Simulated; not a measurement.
# The band structure of ZrSeS

A single layer of ZrSeS with a hexagonal cell, 3.0 Å from its lowest to its highest nuclei, a = 3.707 Å in the plane. The plot shows bands taken from a PBE calculation by the program (a plane-wave cutoff of 420 eV and 6 × 6 × 1 k-points). Dots are the computed points. Zero is the top of the valence band.

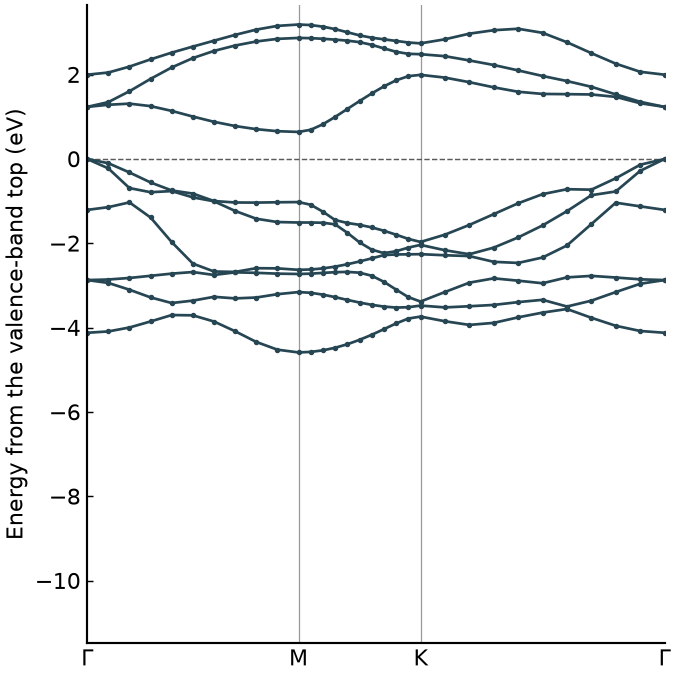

Along this path the valence-band top lies at Γ and the conduction-band bottom at M. The gap between them is 0.64 eV and indirect; the smallest vertical gap is 1.23 eV, at Γ. The top valence bands (6 of them) reach down to −4.6 eV. PBE as a rule gives too small a gap, so the measured one is probably larger. Spin–orbit coupling isn't included.

Measured cost: 4.9 s on 4 threads of Arm Neoverse V1, shared host (SCF and bands, PBE, ZrSeS, 3 atoms, k-mesh 6×6×1, cutoff 420 eV).
